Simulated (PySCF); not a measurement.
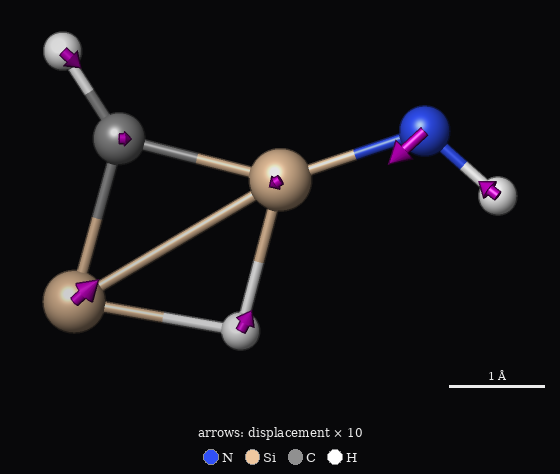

A relaxation of CH3NSi2. The starting structure is drawn; purple arrows show the displacements, magnified 10 times. The two geometries are superimposed by the best rigid fit.

Style: ball-and-stick. Shown face on.



Method: RKS PBE0-D4/def2-TZVP, density fitting in PySCF. 

What happened in the run?

Answer. The N atom moves most after the best rigid fit: 0.053 Å. By element the largest moves are N 0.053 Å, Si 0.037 Å, H 0.027 Å, C 0.014 Å. Some distances before and after: Si–Si 2.557 → 2.506 Å, H–Si 1.667 → 1.631 Å, N–Si 1.620 → 1.586 Å, C–Si 1.804 → 1.776 Å. Among the angles between lasting bonds that change: Si–N–H 119.5° → 122.9°. The energy falls by 5.71 kJ/mol in 8 geometry steps.

Time and hardware: the PBE0-D4/def2-TZVP run behind this (7 atoms in its input) took 2 min of wall time on 2 threads of virtual AMD Turin. The host was shared with other jobs, which can slow a run.
